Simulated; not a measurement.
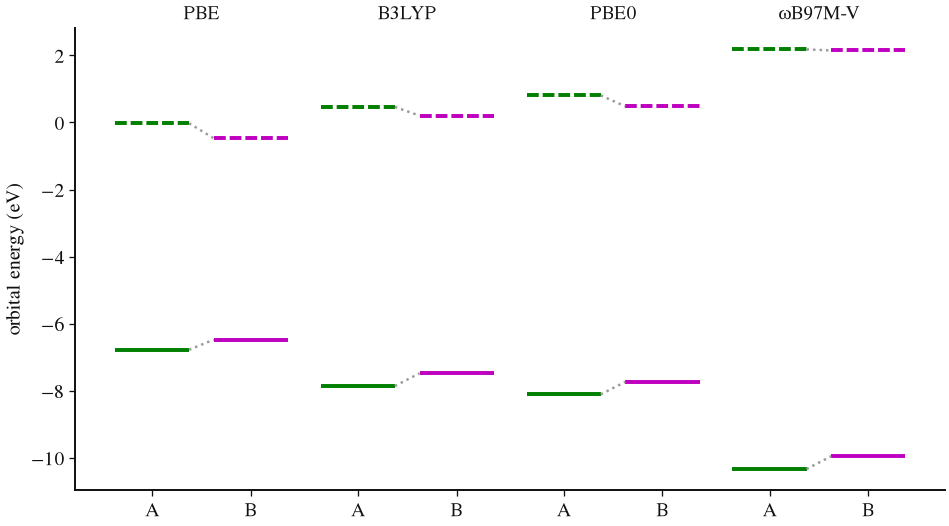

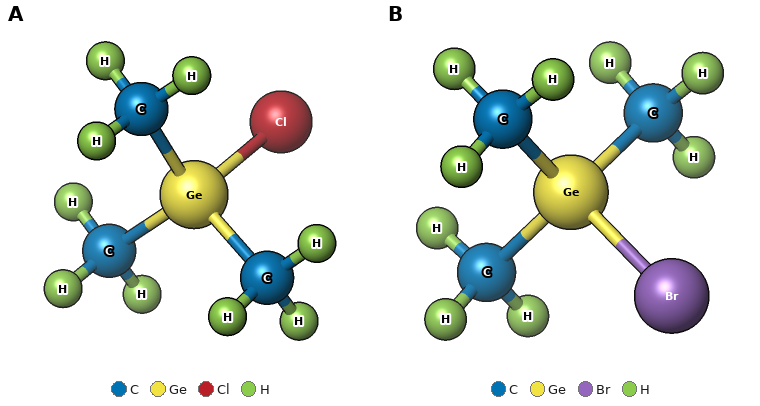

One change: A, C₃H₉ClGe (SMILES [CH3][Ge]([CH3])([CH3])[Cl]), becomes B, C₃H₉BrGe (SMILES [CH3][Ge]([CH3])([CH3])[Br]). Cl on Ge is replaced by Br. HOMO (solid) and LUMO (dashed) computed in def2-TZVPP at PBE0-D4/def2-TZVP geometries, both minima by their frequencies, gas phase. Empty levels above zero depend strongly on the basis.

### What does the change do to HOMO and LUMO?

PBE: the HOMO rises by 0.30 eV, the LUMO falls by 0.45 eV, and the separation goes from 6.75 to 6.00 eV. B3LYP: the HOMO rises by 0.38 eV, the LUMO falls by 0.26 eV, and the separation goes from 8.32 to 7.68 eV. PBE0: the HOMO rises by 0.37 eV, the LUMO falls by 0.33 eV, and the separation goes from 8.91 to 8.21 eV. ωB97M-V: the HOMO rises by 0.38 eV, the LUMO falls by 0.03 eV, and the separation goes from 12.52 to 12.10 eV.

### Do the functionals agree on the effect?

They agree on the direction for both levels; the HOMO shift lies between 0.30 and 0.38 eV and the LUMO shift between −0.45 and −0.03 eV, while the separations themselves differ by up to 6.1 eV between functionals.
